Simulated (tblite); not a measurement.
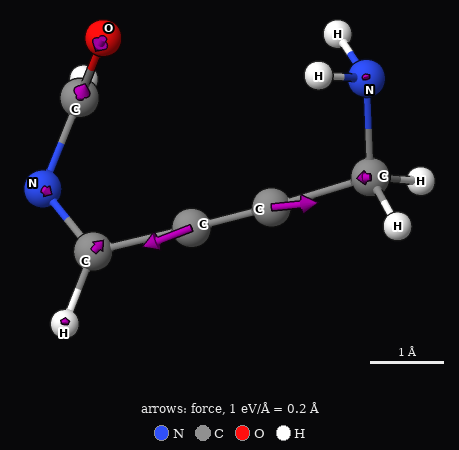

Starting geometry of C5H6N2O with the computed forces as purple arrows. Style: ball-and-stick. Shown at a tilt.

Level of theory: GFN2-xTB geometry optimisation, gas phase (tblite 0.8.0). 

What follows when this structure is relaxed?

Answer. It isn't relaxed: the largest force vector, on a C atom, is 3.83 eV/Å. The final displacements have little in common with the starting forces (cosine between the two patterns 0.11). Over 90 geometry steps the energy falls by 24.9 kJ/mol. The largest move after the best rigid fit is that of the O atom, 0.88 Å. By element the largest moves are O 0.88 Å, C 0.32 Å, H 0.30 Å, N 0.17 Å. Some distances before and after: C–C 1.451 → 1.410 Å, C–C 1.484 → 1.453 Å, C–N 1.371 → 1.343 Å, C–C 1.183 → 1.207 Å. Among the angles between lasting bonds that change: C–N–C 120.2° → 135.8°, C–C–N 120.0° → 124.8°, N–C–C 109.2° → 113.6°.

The GFN2-xTB geometry optimisation behind this (14 atoms in its input) took 0.49 s on one thread of Arm Neoverse V1, with a peak memory of 0.18 GiB. The host was shared with other jobs, which can slow a run.
